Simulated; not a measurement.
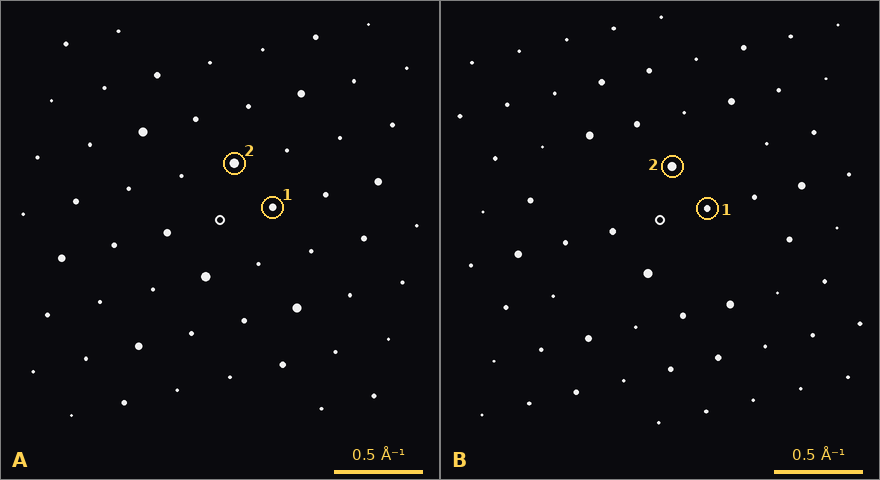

Kinematic electron diffraction patterns (200 kV, B = 0.5 Å², same scale) along [111] of the run's own cell, for the start and the end of one relaxation of Al3As2 with the program, DFT PBE, scalar-relativistic, plane waves, PAW. k mesh 12×12×6. The start is a generated model structure, and the relaxation ends in the nearest stationary point of its symmetry, not necessarily the ground state. Spot 1 is -1 1 0 and spot 2 is -1 0 1 in both.

Start structure:

```
Al As
1.0
     4.17542    0.00000    0.00000
    -2.08771    3.61602    0.00000
     0.00000    0.00000    6.88098
Al As
3 2
Direct
  0.00000 0.00000 0.00000
  0.33333 0.66667 0.62834
  0.66667 0.33333 0.37166
  0.33333 0.66667 0.23489
  0.66667 0.33333 0.76511
```

Which pattern belongs to the start structure, and which to the relaxed one?

B is the start: its cell gives d(1) = 3.616 Å, d(2) = 3.201 Å and an angle of 63.7°. A is the relaxed structure, with d(1) = 3.237 Å (-10.5 %), d(2) = 3.004 Å (-6.1 %) and 62.3°.

Name reflections whose intensity changes strongly on relaxation.

2 -1 -1 comes into sight; 2 1 -3 goes from 11 to 0.88 % of the strongest spot; 0 2 -2 goes from 53 to 100 % of the strongest spot; 3 -1 -2 goes from 29 to 51 % of the strongest spot.

What did the relaxation do to the structure and the energy?

The volume changed by -6.0 % to 19.54 Å³ an atom; with the mean shift removed, the atoms moved by up to 0.32 Å relative to the cell; the space group stayed P-3m1 (No. 164); the free energy fell by 71 meV an atom. Relaxed cell: a = 3.738 Å, b = 3.738 Å, c = 8.074 Å, α = 90.00°, β = 90.00°, γ = 120.00°.

Timing: the PBE cell relaxation behind this (5 atoms in its input) took 2.1 min (wall time) on one thread of Intel Xeon 6975P-C (Granite Rapids), with a peak memory of 0.54 GiB. The command was `dft run input.yaml --threads 1 --pin off --max-ram 2560MiB --backend cpu --events-out ev --progress --plain --runs-dir out`. The host was shared, so the time is rough. The program was a development build.
